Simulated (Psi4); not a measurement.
## CHP: geometry relaxation (part 1 of 3)

The run: geometry relaxation of CHP (methylidynephosphane). Method and program: BP86/6-31G, RKS (Psi4 1.11).

The geometry comes from this level: GFN2-xTB.

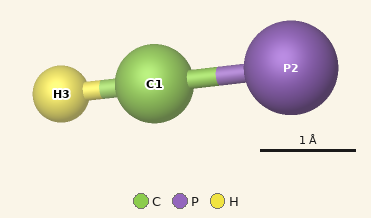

**Figure 1.** The input geometry (ball-and-stick view, seen at a tilt; atoms are numbered from 1 in the order of the input). Bond lengths as drawn: C–H 1.06 Å and C–P 1.55 Å.

## The input (input.dat)
```
memory 1600 MB

molecule m {
  0 1
  C     -0.25908145     0.11308121    -0.12555340
  P      2.17171106    -0.96882479     1.08509964
  H     -1.91262961     0.85574358    -0.95954623
  units au
  symmetry c1
}

set basis 6-31G
set geom_maxiter 60

opt('bp86')
```

Command:
```bash
psi4 -n 1 input.dat output.dat
```

## What the program printed
```
Psi4 1.11 release

gradient() will perform analytic gradient computation.

   => Loading Basis Set <=

    Name: 6-31G
    Role: ORBITAL
    Keyword: BASIS

         ---------------------------------------------------------
                                   SCF
                              RKS Reference
                        1 Threads,   1525 MiB Core
         ---------------------------------------------------------

  ==> Geometry <==

    Molecular point group: c1
    Full point group: Cs

    Geometry (in Bohr), charge = 0, multiplicity = 1:

       Center              X                  Y                   Z               Mass
    ------------   -----------------  -----------------  -----------------  -----------------
         C            1.103687261956     1.683350042842     0.000000000000    12.000000000000
         P           -0.499393803165    -0.761048595150    -0.000000000000    30.973761998420
         H            2.206591013452     3.346153780113     0.000000000000     1.007825032230

  Running in c1 symmetry.

  Rotational constants: A = 695311.37737  B =      0.66536  C =      0.66536 [cm^-1]
  Rotational constants: A = 20844910689.84375  B =  19946.86069  C =  19946.84160 [MHz]
  Nuclear repulsion =   36.845191639399886

  Charge       = 0
  Multiplicity = 1
  Electrons    = 22
  Nalpha       = 11
  Nbeta        = 11

  ==> Algorithm <==

  SCF Algorithm Type is DF.
  DIIS enabled.
  MOM disabled.
  Fractional occupation disabled.
  Guess Type is SAD.
  Energy threshold   = 1.00e-08
  Density threshold  = 1.00e-08
  Integral threshold = 1.00e-12

  ==> Primary Basis <==

  Basis Set: 6-31G
    Blend: 6-31G
    Number of shells: 14
    Number of basis functions: 24
    Number of Cartesian functions: 24
    Spherical Harmonics?: false
    Max angular momentum: 1

  ==> DFT Potential <==

   => LibXC <=

    Version 7.1.2

   => Composite Functional: BP86 <=

    BP86 GGA Exchange-Correlation Functional

    Deriv               =              1
    GGA                 =           TRUE
    Meta                =          FALSE

    Exchange Hybrid     =          FALSE
    MP2 Hybrid          =          FALSE

   => Exchange Functionals <=

    1.0000     XC_GGA_X_B88

   => Correlation Functionals <=

    1.0000     XC_GGA_C_P86

   => LibXC Density Thresholds  <==

    XC_GGA_C_P86:  1.00E-15
    XC_GGA_X_B88:  1.00E-15

   => Molecular Quadrature <=

    Radial Scheme          =       TREUTLER
    Pruning Scheme         =           NONE
    Nuclear Scheme         =       TREUTLER

    Blocking Scheme        =         OCTREE
    BS radius alpha        =              1
    Pruning alpha          =              1
    Radial Points          =             75
    Spherical Points       =            302
    Total Points           =          64534
    Total Blocks           =            545
    Max Points             =            256
    Max Functions          =             24
    Weights Tolerance      =       1.00E-15

   => Loading Basis Set <=

    Name: (6-31G AUX)
    Role: JKFIT
    Keyword: DF_BASIS_SCF

  ==> Integral Setup <==

  DFHelper Memory: AOs need 0.002 GiB; user supplied 1.077 GiB.
  SCF_SUBTYPE=INCORE selected. In-core MEM_DF algorithm will be used.
  Using in-core AOs.

  ==> MemDFJK: Density-Fitted J/K Matrices <==

    J tasked:                   Yes
    K tasked:                    No
    wK tasked:                   No
    Memory [MiB]:              1103
    Algorithm:                 Core
    Schwarz Cutoff:           1E-12
    Mask sparsity (%):       0.0000
    Fitting Condition:        1E-10

   => Auxiliary Basis Set <=

  Basis Set: (6-31G AUX)
    Blend: CC-PVDZ-JKFIT
    Number of shells: 69
    Number of basis functions: 236
    Number of Cartesian functions: 236
    Spherical Harmonics?: false
    Max angular momentum: 3

  Cached 100.0% of DFT collocation blocks in 0.040 [GiB].

  Minimum eigenvalue in the overlap matrix is 2.0357571351E-02.
  Reciprocal condition number of the overlap matrix is 5.6306266081E-03.
    Using symmetric orthogonalization.

  ==> Pre-Iterations <==

  SCF Guess: Superposition of Atomic Densities via on-the-fly atomic UHF (no occupation information).

   -------------------------
    Irrep   Nso     Nmo
   -------------------------
     A         24      24
   -------------------------
    Total      24      24
   -------------------------

  ==> Iterations <==

                           Total Energy        Delta E     RMS |[F,P]|

   @DF-RKS iter SAD:  -379.66055303594646   -3.79661e+02   0.00000e+00
   @DF-RKS iter   1:  -379.68863960439785   -2.80866e-02   3.06050e-02 ADIIS/DIIS
   @DF-RKS iter   2:  -378.53553566433715    1.15310e+00   4.94105e-02 ADIIS/DIIS
   @DF-RKS iter   3:  -379.96012918270748   -1.42459e+00   6.18680e-03 ADIIS/DIIS
   @DF-RKS iter   4:  -379.97628338585491   -1.61542e-02   2.20225e-03 ADIIS/DIIS
   @DF-RKS iter   5:  -379.97847713968417   -2.19375e-03   3.91686e-04 ADIIS/DIIS
   @DF-RKS iter   6:  -379.97852851789401   -5.13782e-05   1.38788e-04 ADIIS/DIIS
   @DF-RKS iter   7:  -379.97853528024007   -6.76235e-06   2.53597e-05 DIIS
   @DF-RKS iter   8:  -379.97853551041817   -2.30178e-07   1.26202e-06 DIIS
   @DF-RKS iter   9:  -379.97853551099246   -5.74289e-10   1.76809e-07 DIIS
   @DF-RKS iter  10:  -379.97853551100451   -1.20508e-11   1.78368e-08 DIIS
   @DF-RKS iter  11:  -379.97853551100428    2.27374e-13   2.46544e-09 DIIS
  Energy and wave function converged.

  ==> Post-Iterations <==

   Electrons on quadrature grid:
      Ntotal   =   22.0000009738 ; deviation = 9.738e-07

    Orbital Energies [Eh]
    ---------------------

    Doubly Occupied:

       1A    -76.371602     2A     -9.952355     3A     -6.334151
       4A     -4.549891     5A     -4.549890     6A     -4.548779
       7A     -0.674433     8A     -0.504366     9A     -0.320034
      10A     -0.265147    11A     -0.265147

    Virtual:

      12A     -0.077799    13A     -0.077797    14A      0.070735
      15A      0.114975    16A      0.233887    17A      0.284637
      18A      0.284638    19A      0.381832    20A      0.540990
      21A      0.540991    22A      0.771948    23A      0.831328
      24A      1.023515

    Final Occupation by Irrep:
              A
    DOCC [    11 ]
    NA   [    11 ]
    NB   [    11 ]

  @DF-RKS Final Energy:  -379.97853551100428

   => Energetics <=

    Nuclear Repulsion Energy =             36.8451916393998857
    One-Electron Energy =                -596.3391200647691903
    Two-Electron Energy =                 208.5032150485880038
    DFT Exchange-Correlation Energy =     -28.9878221342229807
    Empirical Dispersion Energy =           0.0000000000000000
    VV10 Nonlocal Energy =                  0.0000000000000000
    Total Energy =                       -379.9785355110042815

Computation Completed

Properties will be evaluated at   0.000000,   0.000000,   0.000000 [a0]

Properties computed using the SCF density matrix

 Multipole Moments:

 ------------------------------------------------------------------------------------
     Multipole            Electronic (a.u.)      Nuclear  (a.u.)        Total (a.u.)
 ------------------------------------------------------------------------------------

 L = 1.  Multiply by 2.5417464519 to convert [e a0] to [Debye]
 Dipole X            :         -1.1343430            1.3378075            0.2034645
 Dipole Y            :         -1.7258215            2.0305251            0.3047037
 Dipole Z            :         -0.0000000            0.0000000           -0.0000000
 Magnitude           :                                                    0.3663907

 ------------------------------------------------------------------------------------

	total time  =          1 seconds =       0.02 minutes

         ------------------------------------------------------------
                                   SCF GRAD
         ------------------------------------------------------------

  ==> Geometry <==

    Molecular point group: c1
    Full point group: Cs

    Geometry (in Bohr), charge = 0, multiplicity = 1:

       Center              X                  Y                   Z               Mass
    ------------   -----------------  -----------------  -----------------  -----------------
         C            1.103687261956     1.683350042842     0.000000000000    12.000000000000
         P           -0.499393803165    -0.761048595150    -0.000000000000    30.973761998420
         H            2.206591013452     3.346153780113     0.000000000000     1.007825032230

  Nuclear repulsion =   36.845191639399886

  ==> Basis Set <==

  Basis Set: 6-31G
    Blend: 6-31G
    Number of shells: 14
    Number of basis functions: 24
    Number of Cartesian functions: 24
    Spherical Harmonics?: false
    Max angular momentum: 1

  ==> DFJKGrad: Density-Fitted SCF Gradients <==

    Gradient:                    1
    J tasked:                  Yes
    K tasked:                   No
    wK tasked:                  No
    Integrals threads:           1
    Memory [MiB]:             1144
    Schwarz Cutoff:          1E-12
    Fitting Condition:       1E-10

   => Auxiliary Basis Set <=

  Basis Set: (6-31G AUX)
    Blend: CC-PVDZ-JKFIT
    Number of shells: 69
    Number of basis functions: 236
    Number of Cartesian functions: 236
    Spherical Harmonics?: false
    Max angular momentum: 3

   => Molecular Quadrature <=

    Radial Scheme          =       TREUTLER
    Pruning Scheme         =           NONE
    Nuclear Scheme         =       TREUTLER

    Blocking Scheme        =         OCTREE
    BS radius alpha        =              1
    Pruning alpha          =              1
    Radial Points          =             75
    Spherical Points       =            302
    Total Points           =          64534
    Total Blocks           =            545
    Max Points             =            256
    Max Functions          =             24
    Weights Tolerance      =       1.00E-15

  -Total Gradient:
     Atom            X                  Y                   Z
    ------   -----------------  -----------------  -----------------
       1       -0.012769627825    -0.019154639429    -0.000000000000
       2        0.023703369030     0.035936945423    -0.000000000000
       3       -0.010945399749    -0.016801060565     0.000000000000

	total time  =          0 seconds =       0.00 minutes

    			-----------------------------------------

    			 OPTKING 3.0: for geometry optimizations

    			        with contributions from

    			-----------------------------------------

	                            ===> Fragment 1 <==

	 Z (Atomic Numbers)          Masses                          Geom
	       6.000000            12.000000          1.10368726  1.68335004  0.00000000
	      15.000000            30.973762         -0.49939380 -0.76104860 -0.00000000
	       1.000000             1.007825          2.20659101  3.34615378  0.00000000

	 - Coordinate -           - BOHR/RAD -       - ANG/DEG -
	 R(1,2)           =         2.923175           1.546878
	 R(1,3)           =         1.995323           1.055879
	 L(2,1,3)         =         3.136393         179.702087
	 l(2,1,3)         =         3.141593         180.000000

	        --- Internal Coordinate Step in ANG or DEG, aJ/ANG or AJ/DEG ---
	-------------------------------------------------------------------------------
	           Coordinate      Previous         Force          Change          New
	           ----------      --------        ------          ------        ------
	               R(1,2)       1.54688        0.35474        0.03592       1.58280
	               R(1,3)       1.05588        0.16514        0.02687       1.08275
	             L(2,1,3)     179.70209        0.00003        0.11523     179.81732
	             l(2,1,3)     180.00000       -0.00000       -0.00000     180.00000
	-------------------------------------------------------------------------------

	                                 ==> Convergence Check <==

	Measures of convergence in internal coordinates in au.

	Criteria marked as inactive (o), active & met (*), and active & unmet ( ).

	----------------------------------------------------------------------------------------------~
	   Step    Total Energy     Delta E     Max Force     RMS Force      Max Disp      RMS Disp   ~
	----------------------------------------------------------------------------------------------~
	  Convergence Criteria     1.00e-06 *    3.00e-04 *             o    1.20e-03 *             o~
	----------------------------------------------------------------------------------------------~
	     1    -379.97853551   -3.80e+02      4.31e-02      2.37e-02 o    6.79e-02      4.24e-02 o  ~
	----------------------------------------------------------------------------------------------

Next Geometry in Ang
	Fragment 1 (Ang)

	    C   0.5863722420   0.8928692517  -0.0000000000
	    P  -0.2826407458  -0.4300342777   0.0000000000
	    H   1.1837245083   1.7959342573   0.0000000000

    Structure for next step:
    Molecular point group: c1
    Full point group: Cs

    Geometry (in Bohr), charge = 0, multiplicity = 1:

    C            1.130639956633     1.721452065562    -0.000000000000
    P           -0.511556589836    -0.778473295533     0.000000000000
    H            2.259472140382     3.427997599520     0.000000000000

gradient() will perform analytic gradient computation.

  ==> Geometry <==

    Molecular point group: c1
    Full point group: Cs

    Geometry (in Bohr), charge = 0, multiplicity = 1:
```

Timing: the Psi4 run behind this (3 atoms in its input) took 4.2 s (wall time) on one thread of AMD EPYC 9R45 (Zen 5). The host was shared, so the time is rough.
